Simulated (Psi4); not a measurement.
# U-r2SCAN/cc-pVTZ run of C2H2N (SMILES [CH2]C#N)

What is the energy change on altering one bond length of C2H2N at U-r2SCAN/cc-pVTZ? 

The results are computed with Psi4 1.11.

1 further run of the same task is left out (set aside as unsound or not needed).

## (1) The molecule

C2H2N: 5 atoms, total charge 0, spin state doublet. As SMILES, `[CH2]C#N`. The shape is that of a PBE0-D4/def2-TZVP optimisation.

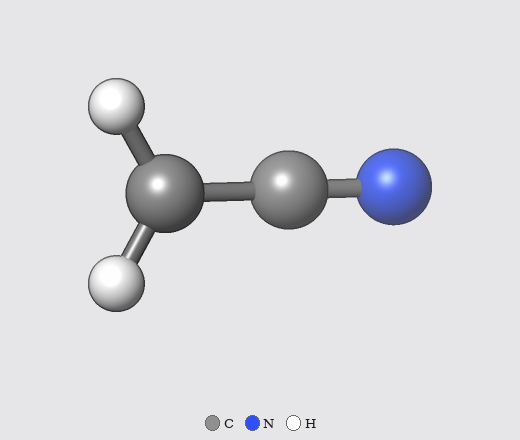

The structure, seen from a chosen angle (carbon grey, nitrogen blue, hydrogen white).

## (2) Energy and gradient at U-r2SCAN/cc-pVTZ

File job.py:

```python
import psi4

psi4.set_memory(1600000000)
psi4.set_num_threads(1)
psi4.core.set_output_file('run.log', False)

mol = psi4.geometry("""
0 2
C     -0.303900     0.342000    -0.317400
C      0.458100    -0.524000     0.433100
N      1.103000    -1.256900     1.068300
H     -1.157100    -0.027100    -0.869600
H     -0.050200     1.392300    -0.355600
units angstrom
symmetry c1
no_reorient
no_com
""")

options = {'basis': 'cc-pVTZ', 'reference': 'uks', 'puream': True, 'e_convergence': 1e-09, 'd_convergence': 1e-08, 'scf_type': 'pk', 'dft_radial_points': 99, 'dft_spherical_points': 590, 'maxiter': 200}
psi4.set_options(options)

energy_value, wavefunction = psi4.gradient('r2scan', return_wfn=True)
psi4.oeprop(wavefunction, 'MAYER_INDICES', 'QUADRUPOLE', 'MULLIKEN_CHARGES')
print('gradient / Eh bohr^-1')
print(energy_value.np.round(6))
print(f'energy = {wavefunction.energy():.10f} Eh')
```

The run is started by

```bash
$ python job.py
```

run.log:

```text
[...]
  Running in c1 symmetry.
[...]
  Nuclear repulsion =   53.104677053252523
[...]
  Multiplicity = 2
[...]
  Nalpha       = 11
  Nbeta        = 10
[...]
    Number of basis functions: 118
[...]
   @UKS iter   1:  -131.86813380906446   -4.36529e-01   5.44984e-03 ADIIS/DIIS
[...]
   @UKS iter  14:  -132.06646500954625   -3.72324e-12   3.89739e-09 DIIS
[...]
   @S^2 Observed:                7.731655540E-01
[...]
  @UKS Final Energy:  -132.06646500954625
   => Energetics <=
    Nuclear Repulsion Energy =             53.1046770532525230
    One-Electron Energy =                -282.1772111745454481
    Two-Electron Energy =                 115.3493125841473841
    DFT Exchange-Correlation Energy =     -18.3432434724007010
    Empirical Dispersion Energy =           0.0000000000000000
    VV10 Nonlocal Energy =                  0.0000000000000000
    Total Energy =                       -132.0664650095462491
[...]
  -Total Gradient:
     Atom            X                  Y                   Z
    ------   -----------------  -----------------  -----------------
       1        0.000100789828    -0.000051619310     0.000085756184
       2        0.005868435461    -0.006671438368     0.005778423190
       3       -0.005759597778     0.006546333419    -0.005671761558
       4       -0.000330195675    -0.000339374336    -0.000171015588
       5        0.000248618829     0.000370523427     0.000104719308
[...]
 Multipole Moments:
 ------------------------------------------------------------------------------------
     Multipole            Electronic (a.u.)      Nuclear  (a.u.)        Total (a.u.)
 ------------------------------------------------------------------------------------
 L = 1.  Multiply by 2.5417464519 to convert [e a0] to [Debye]
 Dipole X            :        -14.8159451           14.0574837           -0.7584614
 Dipole Y            :         16.9720612          -16.1101042            0.8619570
 Dipole Z            :        -13.8751408           13.1281164           -0.7470245
 Magnitude           :                                                    1.3697734
 L = 2.  Multiply by 1.3450342976 to convert [e a0^2] to [Debye ang]
 Quadrupole XX       :        -55.7817523           41.6776418          -14.1041104
 Quadrupole XY       :         44.1034526          -42.1633130            1.9401396
[...]
  Mulliken Charges: (a.u.)
   Center  Symbol    Alpha    Beta     Spin     Total
       1     C     3.57050  2.66812  0.90239 -0.23862
       2     C     2.87743  3.11078 -0.23335  0.01179
       3     N     3.74841  3.32665  0.42176 -0.07506
       4     H     0.40183  0.44723 -0.04540  0.15093
       5     H     0.40182  0.44722 -0.04540  0.15096
   Total alpha = 11.00000, Total beta = 10.00000, Total charge = -0.00000
  Mayer Bond Indices:
  Total Bond Index:
[...]
```

On the terminal:

```text
gradient / Eh bohr^-1
[[ 1.010e-04 -5.200e-05  8.600e-05]
 [ 5.868e-03 -6.671e-03  5.778e-03]
 [-5.760e-03  6.546e-03 -5.672e-03]
 [-3.300e-04 -3.390e-04 -1.710e-04]
 [ 2.490e-04  3.710e-04  1.050e-04]]
energy = -132.0664650095 Eh
```

It took 2.4 min on 1 thread of Intel Xeon Platinum 8259CL at 2.50GHz (Skylake/Cascade Lake), shared host; peak memory 0.73 GiB.

## (3) The distorted shape: the energy at U-r2SCAN/cc-pVTZ

File c2h2n.xyz:

```xyz
5
C2H2N
C     -0.175953     0.397351    -0.234591
C      0.586047    -0.468649     0.515909
N      1.230947    -1.201549     1.151109
H     -1.157100    -0.027100    -0.869600
H      0.077747     1.447651    -0.272791
```

File calc.py:

```python
import psi4

psi4.set_memory(1600000000)
psi4.set_num_threads(1)
psi4.set_output_file('c2h2n.out', False)

with open('c2h2n.xyz') as f:
    atoms = ''.join(f.readlines()[2:])
mol = psi4.geometry('0 2\n' + atoms + 'symmetry c1')

psi4.set_options({
    'reference': 'uks',
    'puream': True,
    'e_convergence': 1e-09,
    'd_convergence': 1e-08,
    'scf_type': 'pk',
    'dft_radial_points': 99,
    'dft_spherical_points': 590,
    'maxiter': 200,
})

e, wfn = psi4.energy("r2scan/cc-pVTZ", molecule=mol, return_wfn=True)
psi4.oeprop(wfn, "MULLIKEN_CHARGES", "QUADRUPOLE", "MAYER_INDICES", title="R2SCAN")
print(f'total energy {e:.8f} hartree = {e * 27.211386:.5f} eV')
```

The run is started by

```bash
$ python calc.py
```

c2h2n.out, cut to the lines that bear on the results:

```text
[...]
  Running in c1 symmetry.
[...]
  Nuclear repulsion =   52.571050547011218
[...]
  Multiplicity = 2
[...]
  Nalpha       = 11
  Nbeta        = 10
[...]
    Number of basis functions: 118
[...]
   @UKS iter   1:  -131.84521405487055   -4.45082e-01   5.49900e-03 DIIS/ADIIS
[...]
   @UKS iter  15:  -132.05359514312431   -1.64846e-12   6.56925e-09 DIIS
[...]
   @S^2 Observed:                7.741001111E-01
[...]
  @UKS Final Energy:  -132.05359514312431
   => Energetics <=
    Nuclear Repulsion Energy =             52.5710505470112182
    One-Electron Energy =                -281.1590318557599630
    Two-Electron Energy =                 114.8238707226382331
    DFT Exchange-Correlation Energy =     -18.2894845570138145
    Empirical Dispersion Energy =           0.0000000000000000
    VV10 Nonlocal Energy =                  0.0000000000000000
    Total Energy =                       -132.0535951431243120
[...]
 Multipole Moments:
 ------------------------------------------------------------------------------------
     Multipole            Electronic (a.u.)      Nuclear  (a.u.)        Total (a.u.)
 ------------------------------------------------------------------------------------
 L = 1.  Multiply by 2.5417464519 to convert [e a0] to [Debye]
 Dipole X            :          1.2378968           -2.0010859           -0.7631891
 Dipole Y            :         -1.2412128            2.0953380            0.8541252
 Dipole Z            :          1.1835538           -1.9323924           -0.7488386
 Magnitude           :                                                    1.3684834
 L = 2.  Multiply by 1.3450342976 to convert [e a0^2] to [Debye ang]
 Quadrupole XX       :        -46.8245461           33.8949431          -12.9296031
 Quadrupole XY       :         32.1200412          -31.4290928            0.6909484
[...]
  Mulliken Charges: (a.u.)
   Center  Symbol    Alpha    Beta     Spin     Total
       1     C     3.56893  2.65918  0.90975 -0.22811
       2     C     2.87714  3.11106 -0.23392  0.01180
       3     N     3.74663  3.32389  0.42275 -0.07052
       4     H     0.40850  0.46112 -0.05262  0.13038
       5     H     0.39880  0.44475 -0.04596  0.15645
   Total alpha = 11.00000, Total beta = 10.00000, Total charge =  0.00000
  Mayer Bond Indices:
  Total Bond Index:
[...]
```

The script printed:

```text
total energy -132.05359514 hartree = -3593.36135 eV
```

It took 2.1 min on 1 thread of Intel Xeon Platinum 8259CL at 2.50GHz (Skylake/Cascade Lake), shared host; peak memory 0.72 GiB.

## (4) Summary of results

At U-r2SCAN/cc-pVTZ:

| quantity | value |
| --- | --- |
| first shape: total energy | -132.06647 Eh |
| first shape: dipole moment | 3.48 D |
| first shape: HOMO energy (highest over α and β) | -6.84 eV |
| first shape: LUMO energy (lowest over α and β) | -4.05 eV |
| first shape: ⟨S²⟩ | 0.773 |
| first shape: largest force on an atom | 0.545 eV/Å |
| distorted shape: total energy | -132.05360 Eh |
| distorted shape: dipole moment | 3.48 D |
| distorted shape: HOMO energy (highest over α and β) | -6.82 eV |
| distorted shape: LUMO energy (lowest over α and β) | -4.02 eV |
| distorted shape: ⟨S²⟩ | 0.774 |
| energy change with the C1–H4 bond stretched from 1.081 to 1.243 Å | 0.350 eV |

What this shows: With the C1–H4 bond stretched from 1.081 to 1.243 Å the energy rises by 0.35 eV (8.1 kcal/mol). The first shape isn't relaxed at this level, so the change isn't measured from a minimum. The largest force (first shape) is 0.55 eV/Å: the shape isn't a stationary point for this species at this level. Mulliken charges (first shape) run from -0.24 on C1 to +0.15 on H5.
